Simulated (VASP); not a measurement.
# WS₂, WSe₂ and WTe₂ side by side

WS₂, WSe₂ and WTe₂ in single layers of one structure, each calculated in VASP with the PBE functional. They differ in one element alone, S, Se and Te, which stand in one column of the periodic table. Each panel has its zero at its own valence-band top.

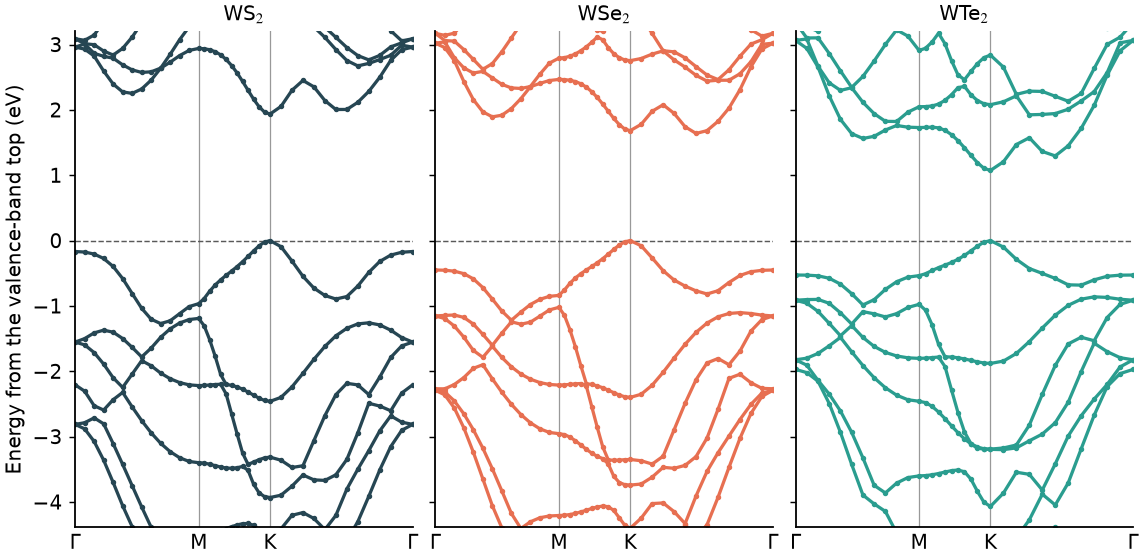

| compound | a (Å) | gap on the path (eV) | kind | valence top | conduction bottom |
| --- | --- | --- | --- | --- | --- |
| WS₂ | 3.15 | 1.94 | direct | K | K |
| WSe₂ | 3.28 | 1.64 | indirect | K | between K and Γ (about 46 % of the way from K) |
| WTe₂ | 3.55 | 1.07 | direct | K | K |

From WS₂ to WTe₂ the gap falls at each step, from 1.94 to 1.07 eV. WS₂ is direct, WSe₂ is indirect and WTe₂ is direct. Spin–orbit coupling is left out, which matters most for the heaviest of them.

Run times and hardware (VASP, SCF and bands, 3 atoms), on shared hosts:

| level | formula | k-mesh | cutoff | hardware | wall time |
| --- | --- | --- | --- | --- | --- |
| PBE+D3(BJ) | WS2 | 12×12×1 | 350 eV | 4 MPI ranks of Intel Xeon 6975P-C (Granite Rapids) | 9.6 s |
| PBE+D3(BJ) | WSe2 | 12×12×1 | 350 eV | 4 MPI ranks of Intel Xeon 6975P-C (Granite Rapids) | 8.6 s |
| PBE | Te2W | 9×9×1 | 340 eV | 8 MPI ranks of Intel Xeon Platinum 8559C (Emerald Rapids) | 23 s |
